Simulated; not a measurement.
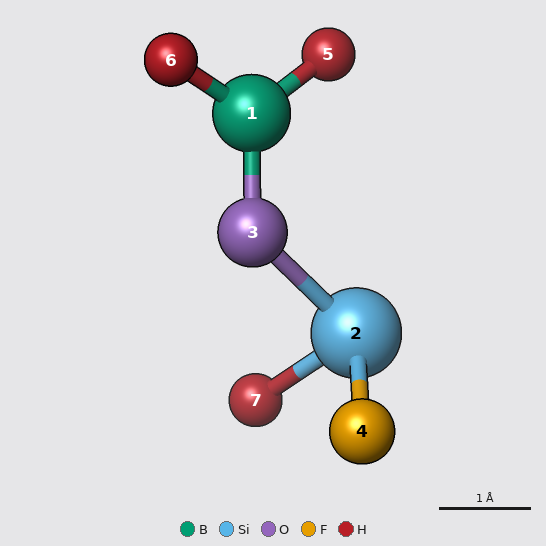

The view is orthographic, and the bar gives the scale. State: charge −1, singlet. The computed structure is the end point of a PBE0-D4/def2-TZVPD optimisation. No frequency run is at hand to confirm it as a minimum.

Write Cartesian coordinates in Å in the frame of the picture: x to the right, y up, z towards the viewer, origin at the mean of the atomic positions.

```xyz
7
BFH3OSi
B   -0.34   1.32   0.25
Si   0.82  -1.12  -0.50
O   -0.33   0.00   0.27
F    0.88  -2.21   0.77
H    0.51   1.97  -0.32
H   -1.24   1.91   0.83
H   -0.30  -1.86  -1.30
```

Run time: the PBE0-D4/def2-TZVPD run behind this (7 atoms in its input) needed 1.8 min of wall time on 2 threads of Arm Neoverse V2. The host was shared, and the program was a development build.
